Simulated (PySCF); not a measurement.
# Run report: C$_{6}$H$_{5}$NO$_{2}$, NMR shielding calculation

- system: C$_{6}$H$_{5}$NO$_{2}$, SMILES O=COc1ccncc1
- method: GIAO PBE0/pcSseg-1 NMR shielding, non-relativistic, gas phase (PySCF 2.14.0)

The geometry comes from this level: GFN2-xTB, MD frame at 625 fs, 300 K. It belongs to a series of runs on one base structure; here: MD frame at 625 fs, 300 K. Figures and captions count atoms from 1; the log counts them from 0 in places.

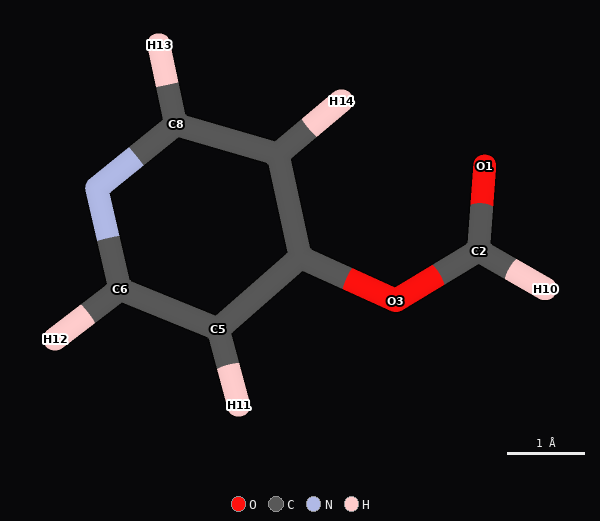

**Figure 1.** The input geometry (stick view, seen on its broad side; atoms are numbered from 1 in the order of the input). Bond lengths as drawn: C–C 1.39 to 1.43 Å, C–H 1.04 to 1.10 Å, C–N 1.34 to 1.36 Å and C–O 1.21 to 1.39 Å.

## Key numbers

```json
{"quantity": "outcome", "value": "converged"}
{"quantity": "total energy", "value": "−436.279043 hartree"}
{"quantity": "HOMO", "value": "−7.71 eV"}
{"quantity": "LUMO", "value": "−1.44 eV"}
{"quantity": "dipole moment", "value": "2.64 D"}
{"quantity": "isotropic shielding, O", "value": "−159.1 to 87.8 ppm"}
{"quantity": "isotropic shielding, C", "value": "9.8 to 62.7 ppm"}
{"quantity": "isotropic shielding, N", "value": "−101.9 ppm"}
{"quantity": "isotropic shielding, H", "value": "22.2 to 24.7 ppm"}
{"quantity": "hardware", "value": "1 CPU thread, shared host"}
{"quantity": "wall time", "value": "59 s"}
{"quantity": "peak memory", "value": "0.83 GiB"}
```

## Input
```
{"job": {"kind": "nmr", "xc": "PBE0", "basis": "pcSseg-1", "pop": false}, "charge": 0, "multiplicity": 1}
O      2.744500    -1.511300    -0.024300
C      1.828300    -2.299600     0.022100
O      0.556200    -2.034000     0.135900
C      0.107300    -0.724400     0.250700
C     -1.300100    -0.570700     0.019800
C     -1.859600     0.660000     0.360400
N     -1.153900     1.744000     0.786200
C      0.151900     1.550700     0.985800
C      0.866500     0.402700     0.578200
H      2.044700    -3.313200     0.009600
H     -1.835400    -1.455300    -0.173300
H     -2.929800     0.814800     0.295400
H      0.704500     2.367800     1.399800
H      1.898400     0.217600     0.895700
```

The first line tells a small driver script what to run in PySCF; the rest is the geometry in Å.

Run as:
```bash
OMP_NUM_THREADS=1 python <driver script> task.json out
```

## The program's output
```
coarse grid: 12856 points
cycle   1  E = -436.0544683780  dE =  1.814e+00  |g| = 8.771e-01  |ddm| = 3.660e+00
cycle   2  E = -435.6357637211  dE =  4.187e-01  |g| = 1.705e+00  |ddm| = 1.815e+00
cycle   3  E = -436.1919858102  dE = -5.562e-01  |g| = 2.755e-01  |ddm| = 1.354e+00
cycle   4  E = -436.2047542842  dE = -1.277e-02  |g| = 9.370e-02  |ddm| = 2.340e-01
cycle   5  E = -436.2062029510  dE = -1.449e-03  |g| = 1.995e-02  |ddm| = 6.272e-02
cycle   6  E = -436.2062781673  dE = -7.522e-05  |g| = 8.108e-03  |ddm| = 2.162e-02
cycle   7  E = -436.2062936559  dE = -1.549e-05  |g| = 2.228e-03  |ddm| = 8.408e-03
cycle   8  E = -436.2062947729  dE = -1.117e-06  |g| = 6.947e-04  |ddm| = 2.437e-03
final grid: 127520 points
cycle   9  E = -436.2790146396  dE = -2.855e-05  |g| = 1.229e-02  |ddm| = 3.384e-02
cycle  10  E = -436.2789798734  dE =  3.477e-05  |g| = 1.861e-02  |ddm| = 2.139e-02
cycle  11  E = -436.2790421331  dE = -6.226e-05  |g| = 2.109e-03  |ddm| = 1.280e-02
cycle  12  E = -436.2790429564  dE = -8.234e-07  |g| = 5.428e-04  |ddm| = 1.719e-03
cycle  13  E = -436.2790430057  dE = -4.932e-08  |g| = 1.554e-04  |ddm| = 4.502e-04
cycle  14  E = -436.2790430101  dE = -4.416e-09  |g| = 5.903e-05  |ddm| = 1.804e-04
cycle  15  E = -436.2790430109  dE = -7.054e-10  |g| = 2.479e-05  |ddm| = 7.207e-05
```

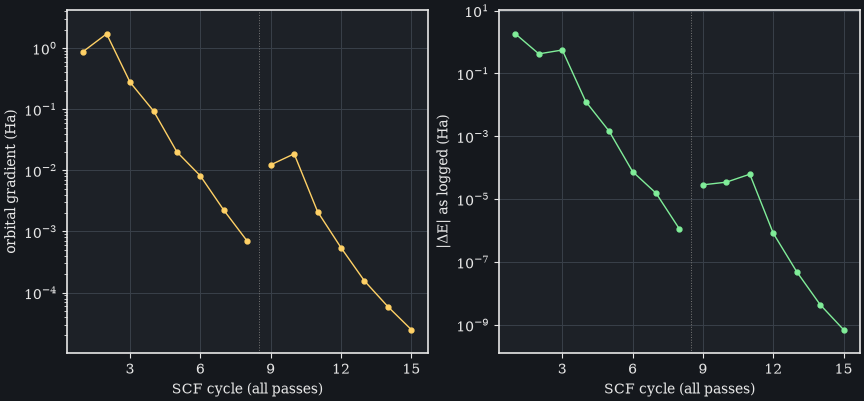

**Figure 2.** Convergence of the self-consistent field: orbital gradient and size of the energy change against the SCF cycle. The dotted line marks the change from a coarse to the final integration grid. The first 8 cycles use a coarse grid, the final grid takes over at cycle 9, and the field converges after 15 cycles in all.

```
converged SCF energy = -436.2790430109

GIAO shielding tensors (ppm)
atom      isotropic    diamagn.    paramagn.     s11        s22        s33       span
  0 O     -159.052     403.854    -562.906   -523.506   -249.157    295.505    819.011
  1 C       18.778     240.843    -222.065    -93.280     69.954     79.659    172.939
  2 O       87.847     400.186    -312.340    -81.763    112.041    233.263    315.026
  3 C        9.776     258.969    -249.193   -105.900     25.294    109.935    215.835
  4 C       62.731     255.361    -192.630    -35.000     58.169    165.025    200.026
  5 C       22.306     250.488    -228.182    -88.989     15.126    140.781    229.770
  6 N     -101.909     330.338    -432.247   -424.534   -182.098    300.906    725.441
  7 C       20.955     252.910    -231.954    -92.799     13.552    142.112    234.911
  8 C       62.662     256.446    -193.785    -26.887     45.589    169.282    196.169
  9 H       23.901      26.492      -2.591     19.332     23.452     28.918      9.586
 10 H       24.654      32.723      -8.069     22.154     22.596     29.211      7.057
 11 H       22.461      28.986      -6.525     18.825     21.925     26.633      7.808
 12 H       22.609      30.057      -7.448     19.163     21.693     26.973      7.810
 13 H       22.192      32.674     -10.483     16.038     22.471     28.066     12.028
```

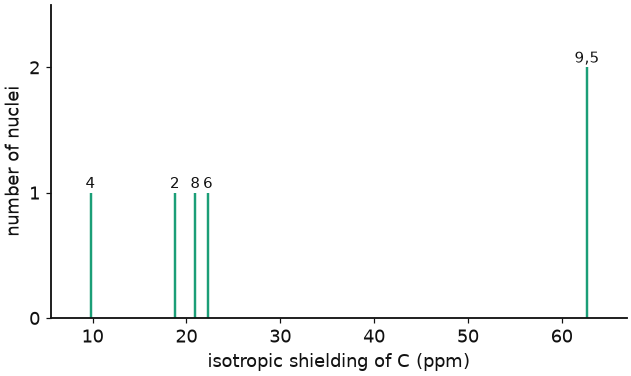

**Figure 3.** Isotropic shieldings of the carbon nuclei in this fixed geometry, labelled by atom number; shielding grows to the right, so chemical shift grows to the left. The least shielded is C4 (9.8 ppm), the most shielded C5 (62.7 ppm).

Hardware used: one thread of Intel Xeon at 2.5 GHz. The machine was shared with other jobs.
